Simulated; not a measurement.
# Which metal contacts puckered SnTe? The Schottky-Mott estimate

If a metal and one layer of puckered SnTe lined up by their vacuum levels alone, the barrier for electrons would be the work function less the affinity, and that for holes the ionisation energy less the work function. What does that give for common contact metals?

How it was computed: unnamed code, plane waves with PAW datasets (the program's set soft_2), PBE. Layers: cell and atoms relaxed with a dispersion term, band edges read against the vacuum level. Here the gap is 0.84 eV, the ionisation energy 4.22 eV and the affinity 3.38 eV. Metals: relaxed slabs of 7 layers at the tabulated experimental lattice constant, Fermi-Dirac smearing of 0.1 eV, Ni with spin. Labels allow 0.1 eV either way.

Results:

```tsv
metal	work function (eV)	barrier for electrons (eV)	barrier for holes (eV)	by the rule
Sc(0001)	3.59	0.21	0.63	favours electrons
Al(111)	4.03	0.65	0.19	favours holes
Hf(0001)	4.33	0.95	−0.11	no barrier for holes
Ti(0001)	4.37	0.99	−0.15	no barrier for holes
Ag(111)	4.49	1.11	−0.27	no barrier for holes
Mo(110)	4.56	1.18	−0.34	no barrier for holes
Cu(111)	4.82	1.44	−0.60	no barrier for holes
W(110)	4.84	1.46	−0.62	no barrier for holes
Ru(0001)	5.01	1.63	−0.79	no barrier for holes
Ni(111)	5.06	1.68	−0.84	no barrier for holes
Pd(111)	5.24	1.86	−1.02	no barrier for holes
Au(111)	5.27	1.89	−1.05	no barrier for holes
Pt(111)	5.71	2.33	−1.49	no barrier for holes
```

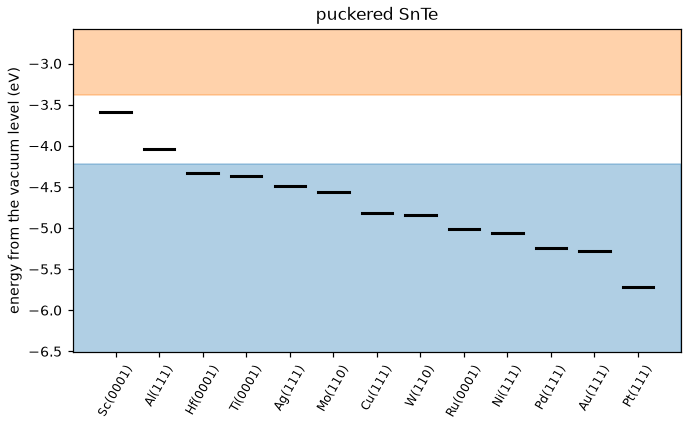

Fermi levels of the metals (black) against the layer's valence band (blue) and conduction band (orange).

What this shows: By the rule the Fermi level lies over the conduction edge for 0, inside the gap for 2 and under the valence edge for 11 of the 13 metals. The middle of the gap lies 3.80 eV under the vacuum level: metals with a smaller work function favour electrons, those with a larger one holes. Worked for Cu(111): 4.82 − 3.38 = 1.44 eV and 4.22 − 4.82 = −0.60 eV, which add up to the gap, 0.84 eV.

**Limits.** This is the limit without any interaction. A real contact lowers the metal's work function by compressing its electron tail, moves charge and can pin the Fermi level, so barriers at bonded contacts depend far less on the metal; van der Waals contacts come nearer to the rule. The layer is built from a prototype, and its stability was not tested. PBE gaps usually lie under quasiparticle gaps, which makes the two barriers together too small, and a missing barrier can be an artefact of that. Spin-orbit coupling is left out; in such layers it splits the valence bands and can move the edges by a tenth of an eV or more. The table is a selection: not every member that was run is listed.

Measured cost of this study's runs, whether or not they are used above, on shared hosts:

| run | level | formula | atoms | k-mesh | cutoff | hardware | runs | wall time |
| --- | --- | --- | --- | --- | --- | --- | --- | --- |
| cell relaxation | PBE-D3(BJ) | SnTe | 4 | 8×8×1 | 420 eV | 2 threads of AMD EPYC 9R45 (Zen 5) | 1 | 71 s |
| SCF, bands and DOS | PBE-D3(BJ) | SnTe | 4 | 10×10×1 | 420 eV | 2 threads of AMD EPYC 9R45 (Zen 5) | 1 | 16 s |
| SCF and bands | PBE-D3(BJ) | SnTe | 4 | 10×10×1 | 420 eV | 2 threads of AMD EPYC 9R45 (Zen 5) | 2 | 16 to 17 s each |
| SCF | PBE | Sc | 7 | 14×14×1 | 420 eV to 1350 eV | 2 threads of Intel Xeon 6975P-C (Granite Rapids) | 3 | 40 s to 3.2 min each |
| SCF | LDA | Sc | 7 | 14×14×1 | 420 eV to 1061.2 eV | 2 threads of Intel Xeon 6975P-C (Granite Rapids) | 2 | 42 s to 3.1 min each |
| SCF | PBEsol | Sc | 7 | 14×14×1 | 420 eV | 2 threads of Intel Xeon 6975P-C (Granite Rapids) | 1 | 42 s |
| SCF | RPBE | Sc | 7 | 14×14×1 | 420 eV | 2 threads of Intel Xeon 6975P-C (Granite Rapids) | 1 | 43 s |
| SCF | r2SCAN | Sc | 7 | 14×14×1 | 500 eV | 2 threads of Intel Xeon 6975P-C (Granite Rapids) | 1 | 67 s |
| relaxation of atoms | PBE | Sc | 7 | 14×14×1 | 420 eV | 2 threads of Intel Xeon 6975P-C (Granite Rapids) | 1 | 50 s |
| SCF | PBE | Al | 7 | 16×16×1 | 420 eV to 570 eV | 2 threads of Arm Neoverse V2 | 3 | 8.6 to 12 s each |
| SCF | LDA | Al | 7 | 16×16×1 | 420 eV to 598.7 eV | 2 threads of Arm Neoverse V2 | 2 | 8.1 to 12 s each |
| SCF | PBEsol | Al | 7 | 16×16×1 | 420 eV | 2 threads of Arm Neoverse V2 | 1 | 7.6 s |
| SCF | RPBE | Al | 7 | 16×16×1 | 420 eV | 2 threads of Arm Neoverse V2 | 1 | 7.6 s |
| SCF | r2SCAN | Al | 7 | 16×16×1 | 500 eV | 2 threads of Arm Neoverse V2 | 1 | 16 s |
| relaxation of atoms | PBE | Al | 7 | 16×16×1 | 420 eV | 2 threads of Arm Neoverse V2 | 1 | 13 s |
| SCF | PBE | Hf | 7 | 15×15×1 | 420 eV to 1230 eV | 4 threads of Intel Xeon 6975P-C (Granite Rapids) | 3 | 51 s to 2.9 min each |
| SCF | LDA | Hf | 7 | 15×15×1 | 420 eV to 789.1 eV | 4 threads of Intel Xeon 6975P-C (Granite Rapids) | 2 | 45 to 48 s each |
| SCF | PBEsol | Hf | 7 | 15×15×1 | 420 eV | 4 threads of Intel Xeon 6975P-C (Granite Rapids) | 1 | 49 s |
| SCF | RPBE | Hf | 7 | 15×15×1 | 420 eV | 4 threads of Intel Xeon 6975P-C (Granite Rapids) | 1 | 49 s |
| SCF | r2SCAN | Hf | 7 | 15×15×1 | 500 eV | 4 threads of Intel Xeon 6975P-C (Granite Rapids) | 1 | 85 s |
| relaxation of atoms | PBE | Hf | 7 | 15×15×1 | 420 eV | 4 threads of Intel Xeon 6975P-C (Granite Rapids) | 1 | 2.8 min |
| SCF | PBE, spin-orbit | Hf | 7 | 15×15×1 | 420 eV | 4 threads of Intel Xeon 6975P-C (Granite Rapids) | 1 | 5.3 min |
| SCF | PBE | Ti | 7 | 16×16×1 | 420 eV to 1230 eV | 2 threads of Arm Neoverse N1 | 3 | 63 s to 7.6 min each |
| SCF | LDA | Ti | 7 | 16×16×1 | 420 eV to 1142.9 eV | 2 threads of Arm Neoverse N1 | 2 | 63 s to 6.5 min each |
| SCF | PBEsol | Ti | 7 | 16×16×1 | 420 eV | 2 threads of Arm Neoverse N1 | 1 | 62 s |
| SCF | RPBE | Ti | 7 | 16×16×1 | 420 eV | 2 threads of Arm Neoverse N1 | 1 | 60 s |
| SCF | r2SCAN | Ti | 7 | 16×16×1 | 500 eV | 2 threads of Arm Neoverse N1 | 1 | 2.1 min |
| relaxation of atoms | PBE | Ti | 7 | 16×16×1 | 420 eV | 2 threads of Arm Neoverse N1 | 1 | 3.1 min |
| SCF | PBE | various | 7 | 16×16×1 to 18×18×1 | 420 eV to 1800 eV | 4 threads of Arm Neoverse N1 | 24 | 37 s to 23 min each |
| SCF | LDA | various | 7 | 16×16×1 to 18×18×1 | 420 eV to 1251.7 eV | 4 threads of Arm Neoverse N1 | 16 | 36 s to 5.9 min each |
| SCF | PBEsol | various | 7 | 16×16×1 to 18×18×1 | 420 eV | 4 threads of Arm Neoverse N1 | 8 | 37 s to 1.7 min each |
| SCF | RPBE | various | 7 | 16×16×1 to 18×18×1 | 420 eV | 4 threads of Arm Neoverse N1 | 8 | 36 s to 1.7 min each |
| SCF | r2SCAN | various | 7 | 16×16×1 to 18×18×1 | 500 eV | 4 threads of Arm Neoverse N1 | 8 | 73 s to 3.1 min each |
| relaxation of atoms | PBE | various | 7 | 16×16×1 to 18×18×1 | 420 eV | 4 threads of Arm Neoverse N1 | 8 | 82 s to 4.4 min each |
| SCF | PBE, spin-orbit | various | 7 | 16×16×1 to 17×17×1 | 420 eV | 4 threads of Arm Neoverse N1 | 7 | 4.8 to 13 min each |
| SCF | PBE, spin-polarised | Ni | 7 | 19×19×1 | 420 eV to 1400 eV | 4 threads of Arm Neoverse N1 | 2 | 2.9 to 15 min each |
| SCF | LDA, spin-polarised | Ni | 7 | 19×19×1 | 420 eV to 1333.4 eV | 4 threads of Arm Neoverse N1 | 2 | 3.7 to 14 min each |
| SCF | PBEsol, spin-polarised | Ni | 7 | 19×19×1 | 420 eV | 4 threads of Arm Neoverse N1 | 1 | 2.9 min |
| SCF | RPBE, spin-polarised | Ni | 7 | 19×19×1 | 420 eV | 4 threads of Arm Neoverse N1 | 1 | 2.8 min |
| SCF | r2SCAN, spin-polarised | Ni | 7 | 19×19×1 | 500 eV | 4 threads of Arm Neoverse N1 | 1 | 34 min |
| relaxation of atoms | PBE, spin-polarised | Ni | 7 | 19×19×1 | 420 eV | 4 threads of Arm Neoverse N1 | 1 | 4.9 min |

[Logs are printed without paths, hosts, clocks, repeated set-up lines and the standing remarks that a program may print on its own settings, such as how far it seeks lower states.]
